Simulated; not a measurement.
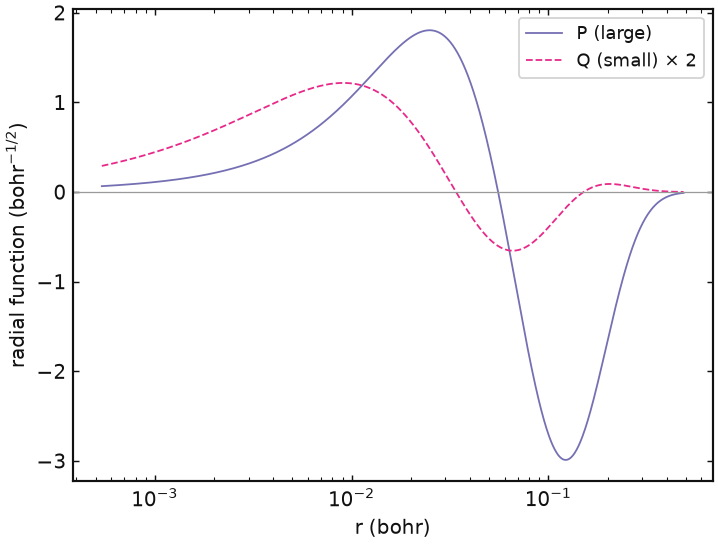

Np⁶⁷⁺ (Z = 93, 26 electrons); electrons: [Ar] 3d8 (open shells shared over both j by 2j + 1). Method: Dirac Kohn-Sham, PBE, spin-unpolarised, spherical densities, point nucleus; computed with the in-house radial solver.

The plot shows the large and small radial components of one occupied spinor.

> Which spinor (n, l, j) is it?

It is 3p1/2. The spinor has κ = 1: the large component has l = 1 and 1 radial node (r = 0.0556 bohr), the small one has l = 0. The small component carries 1.1 % of the norm; ⟨r⟩ = 0.132 bohr and the eigenvalue is −9565 eV. The nodes of P give n − l − 1 and its extent picks the shell; Q has as many nodes as P for κ < 0 and one more for κ > 0.

Timing: the run behind this took 0.05 s of wall time on one thread (processor not recorded).
